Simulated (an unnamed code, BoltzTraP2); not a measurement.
# Carriers in Cu3SeI (invented, antiperovskite type), part 2 of 4

Wanted: the gap, valleys, effective masses and constant-relaxation-time transport of Cu3SeI (invented, antiperovskite type).

unnamed code; DFT PBEsol, scalar-relativistic, plane waves, PAW.

So far, gap on the ground-state mesh (eV): step 3 (rough relaxation) 0.414.

## 4. Relaxation

Band edges move by tens of meV for each per cent of volume, so cell and ions are relaxed before anything is read from the bands.

Contents of input.yaml:

```yaml
crystal:
  lattice:
    - [4.6440027945, 0.0, 0.0]
    - [0.0, 4.6440027945, 0.0]
    - [0.0, 0.0, 4.6440027945]
  atoms:
    - { symbol: I, position: [0.0, 0.0, 0.0] }
    - { symbol: Se, position: [0.5, 0.5, 0.5] }
    - { symbol: Cu, position: [0.5, 0.5, 0.0] }
    - { symbol: Cu, position: [0.5, 0.0, 0.5] }
    - { symbol: Cu, position: [0.0, 0.5, 0.5] }
kpoints:
  mp_grid: { grid: [8, 8, 8] }
hamiltonian:
  xc: pbesol
scf:
  occupations: { method: gaussian, width: 0.02 }
output:
  forces: true
  stress: true
  eigenvalues: true
  write_density: true
  write_potential: true
  elf: true
  volumetric_format: npy
relax:
  adjacent_minimum: "off"
  f_tol: 0.005
  max_steps: 80
  cell: { stress_tol: 0.05 }
```

Run with:

```bash
> dft run input.yaml --threads 4 --pin off --max-ram 9216MiB --backend cpu --events-out ev --progress --plain --runs-dir out
```

Numbers of over 12 decimals in the logs are rounded to 6 here.

Log:

```text
[...]
Crystal: 5 atoms, lattice volume = 100.156 Å³
Basis set: ecut = 420 eV, 1935 PW (Γ), exchange–correlation on 64×64×64 points (8 copies of the dense FFT grid, shifted against one another)
Bands: 54, of which v1, the nominal top of the filled ones, is band 45 counted from 1 (44 counted from 0)
Symmetry: 48 space group operations
[...]
k-points: 35 of 512
[...]
SCF iter   1: F=—  HF=-32621.601068 eV  |F-HF|=—  |Δ(HF+E_count)|=         —  Δρ=9.23e-3  dr2=5.36e-2  ethr=1.77e-3  ⟨swp⟩=6.8  Hψ=7410  notcnv=0  defer=4
[...]
SCF iter   8: F=-32621.585805 eV  HF=-32621.585805 eV  |F-HF|=7.97e-8  |Δ(HF+E_count)|=   5.30e-8  Δρ=8.93e-6  dr2=7.99e-8  ethr=1.11e-10  ⟨swp⟩=12.1  Hψ=14792  notcnv=0
SCF 1 converged in 8 iterations: F = -32621.585805 eV  dr2 = 7.99e-8
[...]
relax step   1: F+E_penalty+E_count = -32621.58580508 eV  Δ(F+E_penalty+E_count) = +0.000e0 eV  max|allowed force component| = 7.607e-29 eV/Å  Δτ_max = 0.0000 Å  P = -0.097 GPa  Ω = 100.156 Å³  (8 SCF iters, dr2 threshold 1.00e-7 eV, accepted)
Crystal: 5 atoms, lattice volume = 100.057 Å³
[...]
SCF iter   5: F=-32621.585882 eV  HF=-32621.585882 eV  |F-HF|=8.28e-9  |Δ(HF+E_count)|=   3.34e-8  Δρ=2.84e-6  dr2=1.33e-8  ethr=2.63e-11  ⟨swp⟩=7.5  Hψ=12622  notcnv=0
SCF 2 converged in 5 iterations: F = -32621.585882 eV  dr2 = 1.33e-8
[...]
relax step   2: F+E_penalty+E_count = -32621.58588172 eV  Δ(F+E_penalty+E_count) = -7.664e-5 eV  max|allowed force component| = 2.593e-29 eV/Å  Δτ_max = 0.0000 Å  P = -0.031 GPa  Ω = 100.057 Å³  energy of the carried Pulay correction = +3.698e-5 eV  (5 SCF iters, dr2 threshold 2.37e-8 eV, accepted)
[...]
SCF iter   1: F=—  HF=-32621.585862 eV  |F-HF|=—  |Δ(HF+E_count)|=         —  Δρ=3.91e-6  dr2=1.42e-8  ethr=1.60e-7  ⟨swp⟩=3.2  Hψ=12295  notcnv=0
eigensolver tolerance schedule: the retry pair's looser diagonalisation over-reported the residual by 10167.58 of it (diagonalisation noise at 1.11 of the residual, at the tolerance the schedule requests for it); recorded, not acted on — ethr = c·dr2/N_el stays at c = 1.0e-1
[...]
SCF iter   2: F=—  HF=-32621.585844 eV  |F-HF|=—  |Δ(HF+E_count)|=   1.77e-5  Δρ=4.01e-6  dr2=1.05e-8  ethr=1.58e-11  ⟨swp⟩=3.1  Hψ=5016  notcnv=0
[...]
SCF iter   6: F=-32621.585844 eV  HF=-32621.585844 eV  |F-HF|=2.18e-11  |Δ(HF+E_count)|=  7.28e-12  Δρ=2.09e-7  dr2=2.58e-11  ethr=1.00e-12  ⟨swp⟩=6.7  Hψ=9298  notcnv=0
SCF 3 converged in 6 iterations: F = -32621.585844 eV  dr2 = 2.58e-11
relax step   3: F+E_penalty+E_count = -32621.58584388 eV  Δ(F+E_penalty+E_count) = +3.785e-5 eV  max|allowed force component| = 1.845e-29 eV/Å  Δτ_max = 0.0000 Å  P = -0.031 GPa  Ω = 100.057 Å³  stress off target by 3.05e-2 GPa  SCF on the basis re-selected at this cell (its energy is not comparable with the rows above)  (6 SCF iters)
[...]
SCF converged after 6 iterations
Free energy (F): -32621.585844 eV
[...]
Internal energy: -32621.585844 eV  (E = F + TS)
E sigma→0 (E₀):  -32621.585844 eV
Fermi energy:    10.842396 eV
[...]
--- Stress (GPa, compression-positive) ---
       -0.030533       0.000000       0.000000
        0.000000      -0.030533       0.000000
        0.000000       0.000000      -0.030533
  P = ⅓ Tr σ = -0.0305 GPa (-0.305 kbar)
--- Band table (eV; the first three rows and the last of 35) ---
  k-point 0: bands = [... 41 lower, 8.9443, 8.9443, 8.9443, 9.0754, 11.6107, 11.6107, 11.6283, 17.4980, ... 5 higher]
  k-point 1: bands = [... 41 lower, 9.0588, 9.0861, 9.0861, 9.1752, 11.6615, 11.9334, 12.1033, 16.5904, ... 5 higher]
  k-point 2: bands = [... 41 lower, 9.0251, 9.3607, 9.3607, 9.3971, 11.8123, 12.7743, 13.2894, 15.4010, ... 5 higher]
  k-point 34: bands = [... 41 lower, 8.9898, 9.6701, 9.6701, 9.6701, 15.5971, 15.5971, 15.5971, 16.4469, ... 5 higher]
--- Relaxed structure (2 steps of the walk, 2 accepted, 1 SCFs on fresh bases) ---
[...]
cell:  # Å, volume = 100.0569 Å³
    - [4.642470, 0, 0]
    - [0, 4.642470, 0.0]
    - [0, 0.0, 4.642470]
  atoms:
    - { symbol: I, position: [0, 0, 0] }
    - { symbol: Se, position: [0.5, 0.5, 0.5] }
    - { symbol: Cu, position: [0.5, 0.5, 0] }
    - { symbol: Cu, position: [0.5, 0, 0.5] }
    - { symbol: Cu, position: [0, 0.5, 0.5] }
```

It took 6.7 s on 4 threads of Intel Xeon Platinum 8488C (Sapphire Rapids), shared host; peak memory 0.6 GiB.

Little changed from the start: no atom moved by 0.005 Å and no cell edge by 0.1 %.

This step gave:

| Property | Result |
| --- | --- |
| free energy | -32621.5858 eV |
| pressure | -0.03053 GPa |
| energy per atom | -6524.3172 eV |
| volume per atom | 20.01 Å³ |
| gap on the ground-state mesh | 0.4137 eV |
| direct gap on the ground-state mesh | 0.4137 eV |

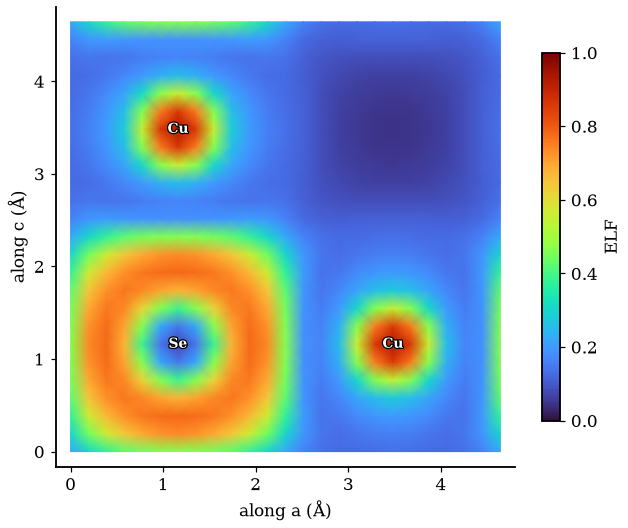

ELF in the ac plane at fractional y = 0.500, with atoms of Se and Cu within 0.2 Å of it. It is the smooth field of the valence electrons, not physical close to the nuclei. The map starts off the cell's origin, so that atoms lie inside it.

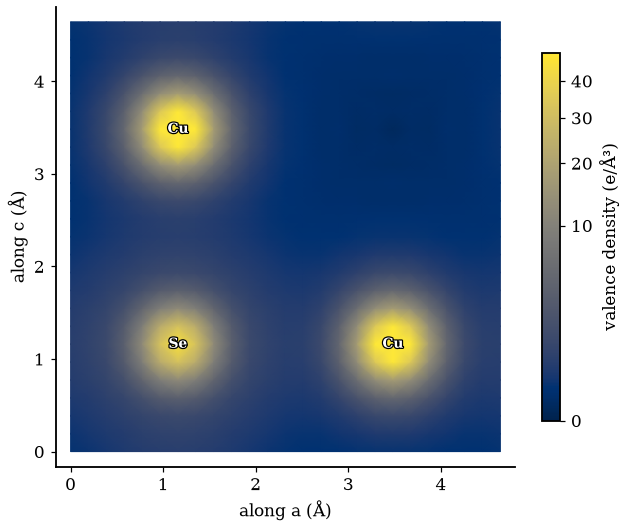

Valence density in the ac plane at fractional y = 0.500, with atoms of Se and Cu within 0.2 Å of it. It is the smooth field of the valence electrons, not physical close to the nuclei. The map starts off the cell's origin, so that atoms lie inside it. The colour scale is stretched toward low values.

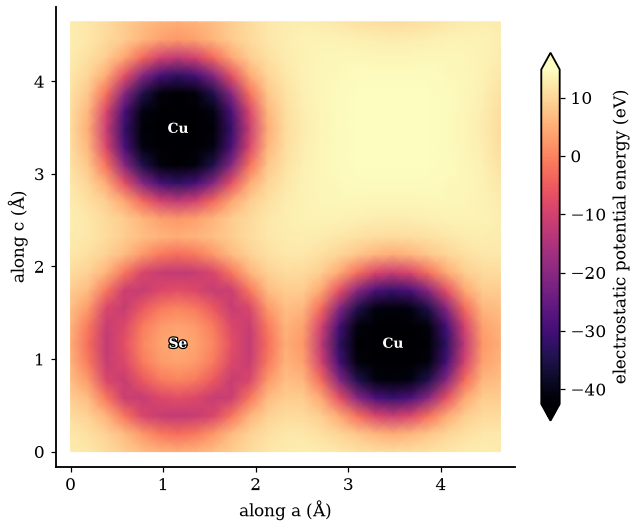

Electrostatic potential energy in the ac plane at fractional y = 0.500, with atoms of Se and Cu within 0.2 Å of it. With pseudopotentials it is smooth inside the atoms' cores, unlike the true potential. The map starts off the cell's origin, so that atoms lie inside it.

## 5. Tight relaxation

The runs that follow take small differences, which need a base closer to rest than an ordinary relaxation gives.

Contents of input.yaml:

```yaml
crystal:
  lattice:
    - [4.6424695251, 0.0, 0.0]
    - [0.0, 4.6424695251, 0.0]
    - [0.0, 0.0, 4.6424695251]
  atoms:
    - { symbol: I, position: [0.0, 0.0, 0.0] }
    - { symbol: Se, position: [0.5, 0.5, 0.5] }
    - { symbol: Cu, position: [0.5, 0.5, 0.0] }
    - { symbol: Cu, position: [0.5, 0.0, 0.5] }
    - { symbol: Cu, position: [0.0, 0.5, 0.5] }
kpoints:
  mp_grid: { grid: [8, 8, 8] }
hamiltonian:
  xc: pbesol
scf:
  occupations: { method: fixed }
output:
  forces: true
  stress: true
  eigenvalues: true
relax:
  adjacent_minimum: "off"
  f_tol: 0.001
  max_steps: 60
  cell: { stress_tol: 0.01 }
```

Log:

```text
[...]
Crystal: 5 atoms, lattice volume = 100.057 Å³
Basis set: ecut = 420 eV, 1935 PW (Γ), exchange–correlation on 64×64×64 points (8 copies of the dense FFT grid, shifted against one another)
Bands: 54, of which v1, the nominal top of the filled ones, is band 45 counted from 1 (44 counted from 0)
Symmetry: 48 space group operations
[...]
k-points: 35 of 512
[...]
--- Relaxed structure (2 steps of the walk, 2 accepted, 1 SCFs on fresh bases) ---
[...]
cell:  # Å, volume = 100.0257 Å³
    - [4.641987, 0, 0]
    - [0, 4.641987, 0.0]
    - [0, 0.0, 4.641987]
  atoms:
    - { symbol: I, position: [0, 0, 0] }
    - { symbol: Se, position: [0.5, 0.5, 0.5] }
    - { symbol: Cu, position: [0.5, 0.5, 0] }
    - { symbol: Cu, position: [0.5, 0, 0.5] }
    - { symbol: Cu, position: [0, 0.5, 0.5] }
[key lines of the parts left out:]
SCF converged after 7 iterations
Free energy (F): -32621.585836 eV
Fermi energy:    10.640572 eV
P = ⅓ Tr σ = -0.0093 GPa (-0.093 kbar)
```

Elapsed: 6.6 s, on 4 threads; peak memory 0.58 GiB.

Little changed from the start: no atom moved by 0.005 Å and no cell edge by 0.1 %.

This step gave:

```yaml
pressure: -0.009282 GPa
gap_on_the_ground_state_mesh: 0.4136 eV
direct_gap_on_the_ground_state_mesh: 0.4136 eV
```

## 6. Band mesh and path

Transport needs the bands over the whole zone. They are solved at fixed density on 12×12×12 points, with empty bands.

Contents of input.yaml:

```yaml
crystal:
  lattice:
    - [4.6419871192, 0.0, 0.0]
    - [0.0, 4.6419871192, 0.0]
    - [0.0, 0.0, 4.6419871192]
  atoms:
    - { symbol: I, position: [0.0, 0.0, 0.0] }
    - { symbol: Se, position: [0.5, 0.5, 0.5] }
    - { symbol: Cu, position: [0.5, 0.5, 0.0] }
    - { symbol: Cu, position: [0.5, 0.0, 0.5] }
    - { symbol: Cu, position: [0.0, 0.5, 0.5] }
kpoints:
  mp_grid: { grid: [8, 8, 8] }
  band_path:
    path:
      - [[0.0, 0.0, 0.0], [0.0, 0.5, 0.0], [0.5, 0.5, 0.0], [0.0, 0.0, 0.0], [0.5, 0.5, 0.5], [0.0, 0.5, 0.0]]
      - [[0.5, 0.5, 0.5], [0.5, 0.5, 0.0]]
    npoints: 8
hamiltonian:
  xc: pbesol
scf:
  occupations: { method: gaussian, width: 0.01 }
  n_extra_bands: 11
output:
  eigenvalues: true
  boltztrap: { nscf_kmesh: [12, 12, 12] }
checkpoint:
  read: start.run
  write: ck
  compress: false
  write_wavefunctions: false
  write_every: 100000
```

Log:

```text
Warning: checkpoint.read: basis.xc_grid differs: saved 2, current 1 (points along each axis for each point of the dense box; where the key is left out runs that use forces, runs that use the stress, dielectric runs by a finite field, finite-displacement phonons, runs of phonons.displacement_patterns under a GGA or a meta-GGA, phonons by method: dfpt, dielectric runs by the response, runs on support functions, runs on [...]
[...]
Crystal: 5 atoms, lattice volume = 100.026 Å³
Basis set: ecut = 420 eV, 1935 PW (Γ)
Bands: 56, of which v1, the nominal top of the filled ones, is band 45 counted from 1 (44 counted from 0)
Symmetry: 48 space group operations
[...]
k-points: 35 of 512
[...]
SCF iter   3: F=-32621.585841 eV  HF=-32621.585841 eV  |F-HF|=5.09e-11  |Δ(HF+E_count)|=  1.38e-10  Δρ=3.98e-7  dr2=9.53e-11  ethr=1.00e-12  ⟨swp⟩=1.9  Hψ=4643  notcnv=0
SCF 1 converged in 3 iterations: F = -32621.585841 eV  dr2 = 9.53e-11
[...]
NSCF: frozen V_eff on 50 k-points
[...]
SCF converged after 3 iterations
Free energy (F): -32621.585841 eV
[...]
Internal energy: -32621.585841 eV  (E = F + TS)
E sigma→0 (E₀):  -32621.585841 eV
Fermi energy:    10.847436 eV
[...]
--- Band table (eV; the first three rows and the last of 35) ---
  k-point 0: bands = [... 41 lower, 8.9487, 8.9487, 8.9487, 9.0799, 11.6158, 11.6158, 11.6348, 17.5034, ... 7 higher]
  k-point 1: bands = [... 41 lower, 9.0633, 9.0907, 9.0907, 9.1799, 11.6666, 11.9388, 12.1097, 16.5957, ... 7 higher]
  k-point 2: bands = [... 41 lower, 9.0295, 9.3654, 9.3654, 9.4020, 11.8175, 12.7803, 13.2956, 15.4060, ... 7 higher]
  k-point 34: bands = [... 41 lower, 8.9942, 9.6748, 9.6748, 9.6748, 15.6031, 15.6031, 15.6031, 16.4536, ... 7 higher]
```

The job ended after 5.1 s (4 threads; peak memory 0.59 GiB; 19 s of CPU time).

Electronic bands along the path, in eV, zero at the Fermi level of the run; v1 is the highest filled band, c1 the lowest empty one:

```
    point     v4     v3     v2     v1    c1    c2    c3    c4
        Γ  -1.90  -1.90  -1.90  -1.77  0.77  0.77  0.79  6.66
        X  -1.66  -1.35  -1.27  -1.27  1.32  3.25  3.29  4.78
        M  -1.18  -0.83  -0.21  -0.21  0.21  1.04  3.47  3.47
        Γ  -1.90  -1.90  -1.90  -1.77  0.77  0.77  0.79  6.66
        R  -1.85  -1.17  -1.17  -1.17  4.76  4.76  4.76  5.61
        X  -1.66  -1.35  -1.27  -1.27  1.32  3.25  3.29  4.78
jump to R  -1.85  -1.17  -1.17  -1.17  4.76  4.76  4.76  5.61
        M  -1.18  -0.83  -0.21  -0.21  0.21  1.04  3.47  3.47
```

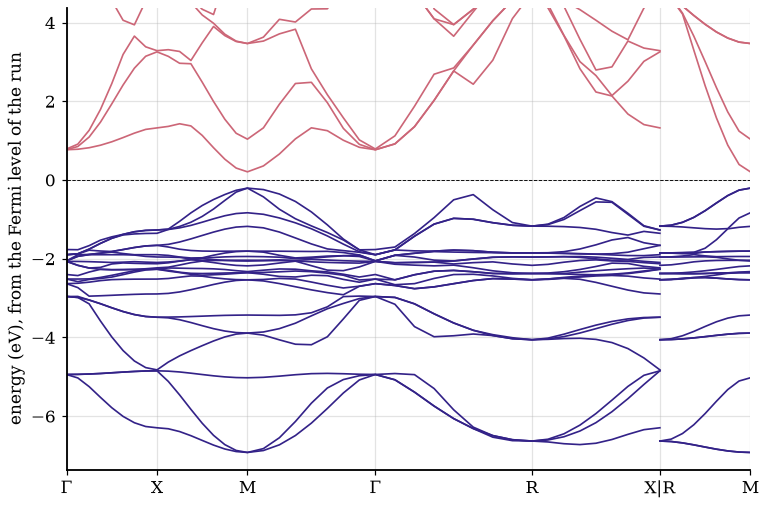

Electronic bands along the path; lines of filled and empty bands in two colours.

The path shows a direct gap of 0.41 eV (valence top at M, conduction bottom at M).

## 7. Search between mesh points

An extremum need not lie on a mesh point. Small steps around each candidate give slope and curvature, and a Newton step moves towards the true extremum.

input.yaml, the sections that differ from step 6:

```yaml
kpoints:
  mp_grid: { grid: [8, 8, 8] }
output:
  eigenvalues: true
  eigenstates:
    kpoints:
      - [0.25, 0.333333333, 0.333333333]
      - [0.291666667, 0.333333333, 0.333333333]
      - [0.25, 0.375, 0.333333333]
      - [0.25, 0.333333333, 0.375]
      - [0.279462783, 0.362796116, 0.333333333]
      - [0.279462783, 0.303870551, 0.333333333]
      - [0.279462783, 0.333333333, 0.362796116]
      - [0.279462783, 0.333333333, 0.303870551]
      - [0.25, 0.362796116, 0.362796116]
      - [0.25, 0.362796116, 0.303870551]
      - [0.208333333, 0.333333333, 0.333333333]
      - [0.25, 0.291666667, 0.333333333]
      - [0.25, 0.333333333, 0.291666667]
      - [0.220537217, 0.303870551, 0.333333333]
      - [0.220537217, 0.362796116, 0.333333333]
      - [0.220537217, 0.333333333, 0.303870551]
      - [0.220537217, 0.333333333, 0.362796116]
      - [0.25, 0.303870551, 0.303870551]
      - [0.25, 0.303870551, 0.362796116]
# crystal, hamiltonian, scf, checkpoint: as in step 6
```

Log:

```text
[...]
Crystal: 5 atoms, lattice volume = 100.026 Å³
Basis set: ecut = 420 eV, 1935 PW (Γ)
Bands: 56, of which v1, the nominal top of the filled ones, is band 45 counted from 1 (44 counted from 0)
Symmetry: 48 space group operations
[...]
k-points: 35 of 512
[...]
SCF iter   3: F=-32621.585841 eV  HF=-32621.585841 eV  |F-HF|=5.09e-11  |Δ(HF+E_count)|=  1.38e-10  Δρ=3.98e-7  dr2=9.53e-11  ethr=1.00e-12  ⟨swp⟩=1.9  Hψ=4643  notcnv=0
SCF 1 converged in 3 iterations: F = -32621.585841 eV  dr2 = 9.53e-11
[...]
SCF converged after 3 iterations
Free energy (F): -32621.585841 eV
[...]
Internal energy: -32621.585841 eV  (E = F + TS)
E sigma→0 (E₀):  -32621.585841 eV
Fermi energy:    10.847436 eV
[...]
--- Band table (eV; the first three rows and the last of 35) ---
  k-point 0: bands = [... 41 lower, 8.9487, 8.9487, 8.9487, 9.0799, 11.6158, 11.6158, 11.6348, 17.5034, ... 7 higher]
  k-point 1: bands = [... 41 lower, 9.0633, 9.0907, 9.0907, 9.1799, 11.6666, 11.9388, 12.1097, 16.5957, ... 7 higher]
  k-point 2: bands = [... 41 lower, 9.0295, 9.3654, 9.3654, 9.4020, 11.8175, 12.7803, 13.2956, 15.4060, ... 7 higher]
  k-point 34: bands = [... 41 lower, 8.9942, 9.6748, 9.6748, 9.6748, 15.6031, 15.6031, 15.6031, 16.4536, ... 7 higher]
```

The job ended after 2.3 s (4 threads; peak memory 0.56 GiB; 8 s of CPU time).

## 8. Locating the extrema

input.yaml, the sections that differ from step 7:

```yaml
output:
  eigenvalues: true
  eigenstates:
    kpoints:
      - [0.293821226, 0.301821826, 0.301821826]
      - [0.307710115, 0.301821826, 0.301821826]
      - [0.293821226, 0.315710715, 0.301821826]
      - [0.293821226, 0.301821826, 0.315710715]
      - [0.303642154, 0.311642754, 0.301821826]
      - [0.303642154, 0.292000899, 0.301821826]
      - [0.303642154, 0.301821826, 0.311642754]
      - [0.303642154, 0.301821826, 0.292000899]
      - [0.293821226, 0.311642754, 0.311642754]
      - [0.293821226, 0.311642754, 0.292000899]
      - [0.279932337, 0.301821826, 0.301821826]
      - [0.293821226, 0.287932938, 0.301821826]
      - [0.293821226, 0.301821826, 0.287932938]
      - [0.284000299, 0.292000899, 0.301821826]
      - [0.284000299, 0.311642754, 0.301821826]
      - [0.284000299, 0.301821826, 0.292000899]
      - [0.284000299, 0.301821826, 0.311642754]
      - [0.293821226, 0.292000899, 0.292000899]
      - [0.293821226, 0.292000899, 0.311642754]
# crystal, kpoints, hamiltonian, scf, checkpoint: as in step 7
```

Log:

```text
[...]
Crystal: 5 atoms, lattice volume = 100.026 Å³
Basis set: ecut = 420 eV, 1935 PW (Γ)
Bands: 56, of which v1, the nominal top of the filled ones, is band 45 counted from 1 (44 counted from 0)
Symmetry: 48 space group operations
[...]
k-points: 35 of 512
[...]
--- Band table (eV; the first three rows and the last of 35) ---
  k-point 0: bands = [... 41 lower, 8.9487, 8.9487, 8.9487, 9.0799, 11.6158, 11.6158, 11.6348, 17.5034, ... 7 higher]
  k-point 1: bands = [... 41 lower, 9.0633, 9.0907, 9.0907, 9.1799, 11.6666, 11.9388, 12.1097, 16.5957, ... 7 higher]
  k-point 2: bands = [... 41 lower, 9.0295, 9.3654, 9.3654, 9.4020, 11.8175, 12.7803, 13.2956, 15.4060, ... 7 higher]
  k-point 34: bands = [... 41 lower, 8.9942, 9.6748, 9.6748, 9.6748, 15.6031, 15.6031, 15.6031, 16.4536, ... 7 higher]
[key lines of the parts left out:]
SCF converged after 3 iterations
Free energy (F): -32621.585841 eV
Fermi energy:    10.847436 eV
```

Run time: 2.3 s. Hardware: 4 threads; peak memory 0.56 GiB; 8.1 s of CPU time.

(Part 2 of 4 ends here.)

[Launcher and loader lines and one remark on files are left out of these logs.]

[Logs are printed without paths, hosts, clocks, repeated set-up lines and the standing remarks that a program may print on its own settings, such as how far it seeks lower states.]

[Hosts, paths, dates, database ids (printed as entryN), source tags and the programs' standing remarks are cut or masked in the printed files.]
